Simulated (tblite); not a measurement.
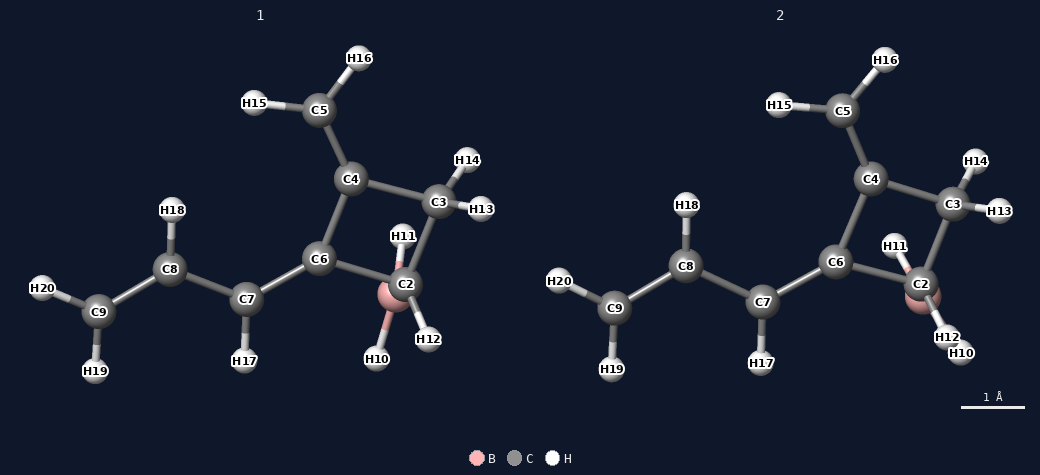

Two geometries of C$_{8}$H$_{11}$B, drawn at one scale. One is the start of a relaxation, the other its converged end. The picture is a ball-and-stick view, seen from a free direction.

Level of theory: GFN2-xTB geometry optimisation, gas phase (tblite). 

> Which geometry has the lower energy?

Structure 1 is the relaxed one. The energy falls by 43.1 kJ/mol in 78 geometry steps. The atom that moves furthest after the best rigid fit is an H atom (1.04 Å). By element the largest moves are H 1.04 Å, C 0.14 Å, B 0.13 Å. Near-neighbour distances that change, for instance: C–C 1.458 → 1.548 Å, C–C 1.535 → 1.457 Å, B–C 1.602 → 1.561 Å, C–C 1.479 → 1.439 Å. Among the angles between lasting bonds that change: B–C–C 111.5° → 105.1°, B–C–C 114.4° → 119.4°, C–C–H 120.6° → 116.8°. Groups turn about B–C by about 40°. Cost: 0.95 s on 1 thread of Arm Neoverse N1, with other jobs on the host.
